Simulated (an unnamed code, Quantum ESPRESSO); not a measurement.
# STM maps of Cu(111), 3 layers, 2×2 cell, Se on a fcc site, part 4 of 4

Wanted: constant-height and constant-current maps of Cu(111), 3 layers, 2×2 cell, Se on a fcc site.

Quantum ESPRESSO 7.5; plane-wave DFT, PBEsol, GBRV ultrasoft pseudopotentials; geometry and cross-check by the unnamed code with PAW datasets.

So far. Step 2 (Geometry from the unnamed code): The relaxation lowers the energy by 20 meV an atom. Held were the atoms numbered 1, 2, 3 and 4; the forces quoted are those on the free ones. Step 4 (Electrostatic potential): The vacuum slopes by 19 meV/Å, alike on both sides: the field of the images of an uncorrected polar slab, so these levels are no clean work functions.

## (9) Cross-check with the unnamed code

As a check, the same structure is run in the unnamed code.

Level of this step: plane-wave DFT, PBE, unnamed-code PAW (unnamed code).

input.yaml reads:

```yaml
crystal:
  lattice:
    - [5.1053109602, 0.0, 0.0]
    - [2.5526554801, 4.4213289857, 0.0]
    - [0.0, 0.0, 21.1684689435]
  atoms:
    - { symbol: Cu, position: [0.1666666667, 0.1666666667, 0.3543005411] }
    - { symbol: Cu, position: [0.1666666667, 0.6666666667, 0.3543005411] }
    - { symbol: Cu, position: [0.6666666667, 0.1666666667, 0.3543005411] }
    - { symbol: Cu, position: [0.6666666667, 0.6666666667, 0.3543005411] }
    - { symbol: Cu, position: [0.3333734782, 0.3333734782, 0.452822516] }
    - { symbol: Cu, position: [0.3333734782, 0.8332530435, 0.452822516] }
    - { symbol: Cu, position: [0.8332530435, 0.3333734782, 0.452822516] }
    - { symbol: Cu, position: [0.8333333333, 0.8333333333, 0.4543878663] }
    - { symbol: Cu, position: [-0.0045564377, -0.0045564377, 0.5523846825] }
    - { symbol: Cu, position: [-0.0045564377, 0.5091128755, 0.5523846825] }
    - { symbol: Cu, position: [0.5091128755, -0.0045564377, 0.5523846825] }
    - { symbol: Cu, position: [0.5, 0.5, 0.5509585842] }
    - { symbol: Se, position: [0.1666666667, 0.1666666667, 0.6371139025] }
kpoints:
  mp_grid: { grid: [12, 12, 1] }
hamiltonian:
  xc: pbe
scf:
  occupations: { method: fermi_dirac, width: 0.05 }
  convergence: { dr2_threshold: 1.0e-08 }
output:
  band_densities:
    - { e_range: [-0.5, 0.0] }
    - { e_range: [0.0, 0.5] }
    - { e_range: [-1.5, 0.0] }
  write_potential: true
  write_density: true
  volumetric_format: npy
```

The run is started by

```
$ dft run input.yaml --threads 8 --pin off --max-ram 16384MiB --backend cpu --events-out ev --progress --plain --runs-dir out
```

Numbers of over 12 decimals in the logs are rounded to 6 here.

The program printed:

```text
[...]
Crystal: 13 atoms, lattice volume = 477.820 Å³
Basis set: ecut = 420 eV, 9425 PW (Γ)
Bands: 147, of which v1, the nominal top of the filled ones, is band 122 counted from 1 (121 counted from 0)
Symmetry: 6 space group operations
[...]
k-points: 19 of 144 (time reversal used)
[...]
SCF iter   1: F=—  HF=-84968.716060 eV  |F-HF|=—  |Δ(HF+E_count)|=         —  Δρ=1.93e-3  dr2=4.68e-2  ethr=1.77e-3  ⟨swp⟩=7.1  Hψ=11423  notcnv=0  defer=211
[...]
SCF iter  13: F=-84968.733861 eV  HF=-84968.733861 eV  |F-HF|=1.86e-9  |Δ(HF+E_count)|=   1.08e-8  Δρ=7.15e-7  dr2=2.39e-9  ethr=4.10e-12  ⟨swp⟩=15.5  Hψ=12262  notcnv=0
SCF 1 converged in 13 iterations: F = -84968.733861 eV  dr2 = 2.39e-9
[...]
SCF converged after 13 iterations
Free energy (F): -84968.733861 eV
[...]
Internal energy: -84968.687502 eV  (E = F + TS)
E sigma→0 (E₀):  -84968.710682 eV
Entropy (-TS):   -0.046359 eV (-3.566 meV/atom)
Fermi energy:    2.177267 eV
[...]
--- Band table (eV; the first three rows and the last of 19) ---
  k-point 0: bands = [... 118 lower, 1.1337, 1.2254, 2.1476, 2.4027, 2.4027, 2.7670, 3.3447, 3.3447, ... 21 higher]
  k-point 1: bands = [... 118 lower, 1.1714, 1.3452, 1.9750, 2.2377, 2.3500, 2.7334, 3.0907, 3.2998, ... 21 higher]
  k-point 2: bands = [... 118 lower, 1.2226, 1.2854, 1.7054, 2.2068, 2.2583, 2.5630, 3.0558, 3.3616, ... 21 higher]
  k-point 18: bands = [... 118 lower, 0.5994, 0.6531, 1.3595, 1.6364, 2.1254, 3.6491, 3.6796, 4.5192, ... 21 higher]
--- Band densities, each state counted as filled ---
  window                                       electrons  max residual (eV)  cut levels
  e_range: [-0.5, 0]                            2.291667             1.0e-5           0
  e_range: [0, 0.5]                             2.444444             7.3e-5           0
  e_range: [-1.5, 0]                            9.833333             1.0e-5           0
```

It took 28 s on 8 threads of Arm Neoverse V2, shared host; peak memory 3.3 GiB; 3.7 min of CPU time.

This step gave:

```
free energy                                                                       : -84968.7339 eV
energy at zero smearing                                                           : -84968.7107 eV
smearing term TS                                                                  : 0.04636 eV
Fermi energy                                                                      : 2.177 eV
corrugation, -0.5 to 0 eV, current set at 3.5 Å                                   : 0.7687 Å
decay constant κ of the states from -0.5 to 0 eV (the density falls as exp(−2κz)) : 1.307 Å⁻¹
apparent barrier height (κ/0.512)², -0.5 to 0 eV                                  : 6.511 eV
corrugation, 0 to 0.5 eV, current set at 3.5 Å                                    : 0.8262 Å
decay constant κ of the states from 0 to 0.5 eV (the density falls as exp(−2κz))  : 1.251 Å⁻¹
apparent barrier height (κ/0.512)², 0 to 0.5 eV                                   : 5.965 eV
corrugation, -1.5 to 0 eV, current set at 2.5 Å                                   : 1.235 Å
corrugation, -1.5 to 0 eV, current set at 3.5 Å                                   : 0.7186 Å
decay constant κ of the states from -1.5 to 0 eV (the density falls as exp(−2κz)) : 1.350 Å⁻¹
apparent barrier height (κ/0.512)², -1.5 to 0 eV                                  : 6.942 eV
```

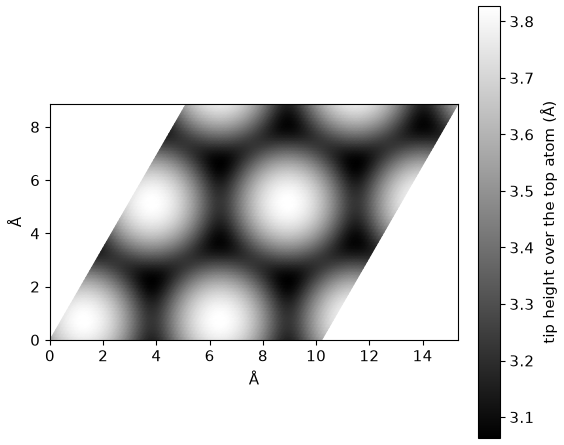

Tip height over the top atom over a1 and a2. Window -0.5 to 0 eV about the Fermi level; constant current, set by the mean density at 3.5 Å. The cell is repeated, with its origin at the lower left corner.

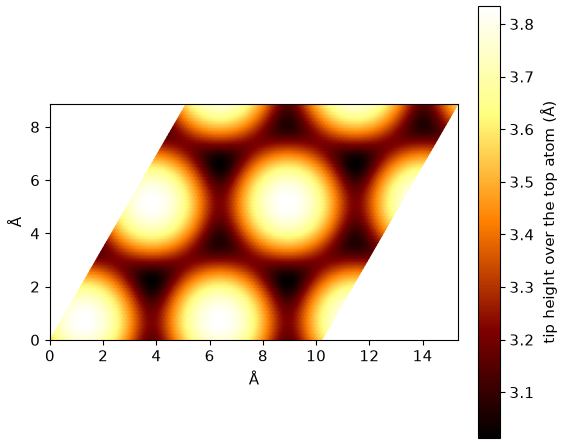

Tip height over the top atom over a1 and a2. Window 0 to 0.5 eV about the Fermi level; constant current, set by the mean density at 3.5 Å. The cell is repeated, with its origin at the lower left corner.

## (10) SCF with pw.x, with conv_thr = 1e-06, mixing_mode = plain, mixing_beta = 0.1 and electron_maxstep = 100

A sensitivity test on the input.

Level of this step: plane-wave DFT, PBEsol, GBRV ultrasoft pseudopotentials (Quantum ESPRESSO 7.5).

scf.w0.in reads:

```
&control
  prefix = 'scf.w0'
  outdir = './out'
  pseudo_dir = './pseudo'
  calculation = 'scf'
  tprnfor = .true.
/
&system
  ibrav = 0
  nat = 13
  ntyp = 2
  ecutwfc = 40
  ecutrho = 200
  occupations = 'smearing'
  smearing = 'gaussian'
  degauss = 0.01
/
&electrons
  conv_thr = 1e-06
  mixing_beta = 0.1
  electron_maxstep = 100
  mixing_mode = 'plain'
/
ATOMIC_SPECIES
  Cu  63.5460  cu_pbesol_v1.2.uspp.F.UPF
  Se  78.9710  se_pbesol_v1.uspp.F.UPF
CELL_PARAMETERS angstrom
  5.10531096016979 0.00000000000000 0.00000000000000
  2.55265548008490 4.42132898572616 0.00000000000000
  0.00000000000000 0.00000000000000 21.16846894350000
ATOMIC_POSITIONS crystal
  Cu  0.166666666667 0.166666666667 0.354300541100
  Cu  0.166666666667 0.666666666667 0.354300541100
  Cu  0.666666666667 0.166666666667 0.354300541100
  Cu  0.666666666667 0.666666666667 0.354300541100
  Cu  0.333373478241 0.333373478241 0.452822515967
  Cu  0.333373478241 0.833253043518 0.452822515967
  Cu  0.833253043518 0.333373478241 0.452822515967
  Cu  0.833333333333 0.833333333333 0.454387866285
  Cu  -0.004556437725 -0.004556437725 0.552384682502
  Cu  -0.004556437725 0.509112875450 0.552384682502
  Cu  0.509112875450 -0.004556437725 0.552384682502
  Cu  0.500000000000 0.500000000000 0.550958584205
  Se  0.166666666667 0.166666666667 0.637113902486
K_POINTS automatic
  6 6 1 0 0 0
```

The run is started by

```
$ OMP_NUM_THREADS=1 mpirun -n 8 pw.x -nk 2 -in scf.w0.in > scf.w0.out
```

The program printed:

```text
[banner, memory and clock lines left out]
Program PWSCF v.7.5 starts
[citation notice left out]

[...]
Message from routine setup:
[...]
bravais-lattice index     =            0
     lattice parameter (alat)  =       9.6476  a.u.
     unit-cell volume          =    3224.4903 (a.u.)^3
     number of atoms/cell      =           13
     number of atomic types    =            2
     number of electrons       =       234.00
     number of Kohn-Sham states=          140
     kinetic-energy cutoff     =      40.0000  Ry
     charge density cutoff     =     200.0000  Ry
     scf convergence threshold =      1.0E-06
     mixing beta               =       0.1000
     number of iterations used =            8  plain     mixing
     Exchange-correlation= SLA  PW   PSX  PSC
                           (   1   4  10   8   0   0   0)

[...]
PseudoPot. # 1 for Cu read from file:
     ./pseudo/cu_pbesol_v1.2.uspp.F.UPF
     Pseudo is Ultrasoft + core correction, Zval = 19.0
     Generated by new atomic code, or converted to UPF format
     Using radial grid of  867 points,  6 beta functions with:
                l(1) =   0
                l(2) =   0
                l(3) =   1
                l(4) =   1
                l(5) =   2
                l(6) =   2
     Q(r) pseudized with  8 coefficients,  rinner =    1.150   1.150   1.150
                                                       1.150   1.150

     PseudoPot. # 2 for Se read from file:
     ./pseudo/se_pbesol_v1.uspp.F.UPF
     Pseudo is Ultrasoft + core correction, Zval =  6.0
     Generated by new atomic code, or converted to UPF format
     Using radial grid of  877 points,  6 beta functions with:
                l(1) =   0
                l(2) =   0
                l(3) =   1
                l(4) =   1
                l(5) =   2
                l(6) =   2
     Q(r) pseudized with  8 coefficients,  rinner =    1.300   1.300   1.300
                                                       1.300   1.300

     atomic species   valence    mass     pseudopotential
     Cu               19.00    63.54600     Cu( 1.00)
     Se                6.00    78.97100     Se( 1.00)

      6 Sym. Ops. (no inversion) found ( 4 have fractional translation)

[...]
number of k points=     7  Gaussian smearing, width (Ry)=  0.0100
[...]
Dense  grid:   154105 G-vectors     FFT dimensions: (  48,  48, 192)

     Smooth grid:   110243 G-vectors     FFT dimensions: (  40,  40, 162)

     Initial potential from superposition of free atoms

     starting charge     221.9999, renormalised to     234.0000

     negative rho (up, down):  4.609E-04 0.000E+00
     Starting wfcs are  160 randomized atomic wfcs

     Self-consistent Calculation

     iteration #  1     ecut=    40.00 Ry     beta= 0.10
     Davidson diagonalization with overlap
     ethr =  1.00E-02,  avg # of iterations =  9.0

     total energy              =   -4862.30270166 Ry
     estimated scf accuracy    <     200.14774458 Ry

     iteration #  2     ecut=    40.00 Ry     beta= 0.10
[...]
total energy              =   -4858.01122440 Ry
     estimated scf accuracy    <    1327.57708338 Ry

     iteration #  3     ecut=    40.00 Ry     beta= 0.10
[...]
total energy              =   -4885.07634261 Ry
     estimated scf accuracy    <      15.79252553 Ry

     iteration #  4     ecut=    40.00 Ry     beta= 0.10
[...]
total energy              =   -4884.81459351 Ry
     estimated scf accuracy    <       4.26174626 Ry

     iteration #  5     ecut=    40.00 Ry     beta= 0.10
[...]
total energy              =   -4885.16735619 Ry
     estimated scf accuracy    <       0.74874908 Ry

     iteration #  6     ecut=    40.00 Ry     beta= 0.10
[...]
total energy              =   -4885.19534906 Ry
     estimated scf accuracy    <       0.20166805 Ry

[...]
iteration # 16     ecut=    40.00 Ry     beta= 0.10
[...]
negative rho (up, down):  7.585E-04 0.000E+00

[...]
total energy              =   -4885.18260480 Ry
     estimated scf accuracy    <       0.00000721 Ry

     iteration # 17     ecut=    40.00 Ry     beta= 0.10
[...]
negative rho (up, down):  7.396E-04 0.000E+00

[...]
total energy              =   -4885.18261388 Ry
     estimated scf accuracy    <       0.00000398 Ry

     iteration # 18     ecut=    40.00 Ry     beta= 0.10
[...]
negative rho (up, down):  8.042E-04 0.000E+00

[...]
total energy              =   -4885.18262284 Ry
     estimated scf accuracy    <       0.00000183 Ry

     iteration # 19     ecut=    40.00 Ry     beta= 0.10
[...]
negative rho (up, down):  4.329E-04 0.000E+00

[...]
End of self-consistent calculation

          k = 0.0000 0.0000 0.0000 ( 13797 PWs)   bands (ev):

  -110.5868-110.5057-110.4978-110.4978-110.4611-110.4540-110.4540-110.2603
  -110.2184-110.2116-110.2116-110.1632 -68.1620 -68.1355 -68.1355 -68.1164
   -68.0912 -68.0912 -68.0664 -68.0535 -68.0535 -68.0248 -68.0205 -68.0161
   -68.0161 -67.9909 -67.9909 -67.9877 -67.9787 -67.9787 -67.9781 -67.9728
   -67.9728 -67.8573 -67.8573 -67.8298 -67.7879 -67.7879 -67.7764 -67.7564
   -67.7534 -67.7534 -67.7380 -67.7380 -67.7074 -67.7010 -67.7010 -67.6726
   -11.2401  -6.9444  -4.9926  -3.5768  -3.1249  -3.0595  -3.0595  -3.0051
    -3.0051  -2.9087  -2.6497  -2.5292  -2.5292  -2.4426  -2.4426  -2.4038
    -1.9507  -1.9313  -1.9313  -1.4259  -1.4259  -1.4217  -1.3559  -1.3559
    -1.3471  -1.2452  -1.2184  -1.2184  -1.0829  -1.0829  -1.0371  -1.0144
    -1.0074  -1.0074  -0.9413  -0.9413  -0.7139  -0.6803  -0.6803  -0.4521
    -0.4466  -0.4466  -0.3317  -0.3317  -0.2163  -0.2163  -0.0772  -0.0684
    -0.0684   0.0425   0.0593   0.0593   0.1219   0.1219   0.1441   0.1719
     0.1802   0.1802   0.2375   0.2808   0.2808   0.4058   0.4058   0.4225
     0.6948   0.6948   0.7798   1.6843   1.9494   1.9494   2.3080   2.8899
     2.8899   3.1099   3.2339   3.2339   4.6814   6.1813   6.1813   6.2089
     6.3801   6.8005   7.1662   7.4513   7.4513   7.9827   8.0732   8.5910
     8.7487   8.7487   9.2832  10.3038

          k = 0.0000 0.1925 0.0000 ( 13789 PWs)   bands (ev):

  -110.5868-110.5053-110.4982-110.4978-110.4607-110.4544-110.4540-110.2602
  -110.2181-110.2121-110.2116-110.1632 -68.1607 -68.1344 -68.1332 -68.1150
   -68.0919 -68.0903 -68.0624 -68.0528 -68.0519 -68.0235 -68.0224 -68.0177
   -68.0143 -67.9932 -67.9913 -67.9882 -67.9819 -67.9811 -67.9786 -67.9743
   -67.9726 -67.8551 -67.8529 -67.8259 -67.7912 -67.7876 -67.7778 -67.7586
   -67.7564 -67.7546 -67.7390 -67.7383 -67.7070 -67.7014 -67.7010 -67.6726
   -11.2197  -6.7338  -4.8137  -3.4316  -3.3032  -3.0514  -3.0200  -3.0037
    -2.9183  -2.8383  -2.5915  -2.4864  -2.4543  -2.3870  -2.3616  -2.3001
    -1.9428  -1.9020  -1.8958  -1.5201  -1.5127  -1.4286  -1.3807  -1.3501
    -1.3061  -1.2853  -1.2643  -1.1787  -1.1430  -1.1045  -1.1009  -1.0343
    -1.0040  -0.9699  -0.9630  -0.8735  -0.8624  -0.8026  -0.7446  -0.5482
    -0.5374  -0.4600  -0.4381  -0.3799  -0.3425  -0.2464  -0.2287  -0.1621
    -0.1470  -0.0831  -0.0548  -0.0051   0.0022   0.0241   0.0580   0.1045
     0.1101   0.1162   0.1407   0.1963   0.2125   0.2684   0.3029   0.3204
     0.3561   0.7922   0.8456   1.2621   1.7565   1.8099   2.1080   2.5967
     2.9004   3.6647   4.0993   4.1284   5.0905   6.4070   6.4393   6.5327
     6.6863   7.0327   7.3110   7.5369   7.5994   8.1014   8.5388   8.7010
     9.0037   9.0897   9.5778  10.2012

[...]
the Fermi energy is     1.7510 ev

!    total energy              =   -4885.18264048 Ry
     estimated scf accuracy    <       0.00000037 Ry
     smearing contrib. (-TS)   =      -0.00613485 Ry
     internal energy E=F+TS    =   -4885.17650562 Ry

     The total energy is F=E-TS. E is the sum of the following terms:
     one-electron contribution =  -31407.87384597 Ry
     hartree contribution      =   15723.37714851 Ry
     xc contribution           =    -489.71685513 Ry
     ewald contribution        =   11289.03704697 Ry

     convergence has been achieved in  19 iterations

     negative rho (up, down):  4.329E-04 0.000E+00

     Forces acting on atoms (cartesian axes, Ry/au):

     atom    1 type  1   force =     0.00000000    0.00000000    0.01370072
     atom    2 type  1   force =     0.00069858   -0.00040333    0.00884960
     atom    3 type  1   force =     0.00000000    0.00080665    0.00884960
     atom    4 type  1   force =    -0.00069858   -0.00040333    0.00884960
     atom    5 type  1   force =     0.00048424    0.00027958   -0.00004843
     atom    6 type  1   force =     0.00000000   -0.00055915   -0.00004843
     atom    7 type  1   force =    -0.00048424    0.00027958   -0.00004843
     atom    8 type  1   force =     0.00000000    0.00000000    0.00109980
     atom    9 type  1   force =     0.00227672    0.00131447   -0.00397507
     atom   10 type  1   force =     0.00000000   -0.00262893   -0.00397507
     atom   11 type  1   force =    -0.00227672    0.00131447   -0.00397507
     atom   12 type  1   force =     0.00000000    0.00000000   -0.00835432
     atom   13 type  2   force =     0.00000000    0.00000000   -0.02092450

     Total force =     0.031663     Total SCF correction =     0.003410
     SCF correction compared to forces is large: reduce conv_thr to get better values

[...]
```

Beside the run it was changed from:

| quantity | this run | unchanged run | difference |
| --- | --- | --- | --- |
| free energy (eV) | -66466.30 | -66466.30 | 2.3e-6 |
| SCF iterations | 19 | 19 |  |

The free energy moves by +0.00018 meV an atom.

## (11) Results

| Property | Result |
| --- | --- |
| corrugation, 0 to 0.5 eV, current set at 3.5 Å | 0.97 Å |
| corrugation, -1.5 to 0 eV, current set at 2.5 Å | 1.26 Å |

The largest range of heights, 1.26 Å, belongs to the window -1.5 to 0 eV. For filled states (-0.5 to 0 eV) the brightest point lies 0.1 Å, in the plane, from a top Se atom, and the map's contrast (largest over least) is 21. For empty states (0 to 0.5 eV) the brightest point lies 0.0 Å, in the plane, from a top Se atom, and the map's contrast (largest over least) is 21. Corrugations from the two codes differ by at most 0.15 Å; the cause was not traced. The unnamed code ran under PBE. The images are Tersoff-Hamann maps for an s-wave tip at heights below those of a real microscope, with no tip-induced band bending.

[Logs are printed without paths, hosts, clocks, repeated set-up lines and the standing remarks that a program may print on its own settings, such as how far it seeks lower states.]

[Hosts, paths, dates, database ids (printed as entryN), source tags and the programs' standing remarks are cut or masked in the printed files.]

[Maps of the electrostatic potential energy from the unnamed code leave out the sawtooth potential of an applied field or a dipole correction, so their vacuum need not be flat; planar profiles and work functions include it.]
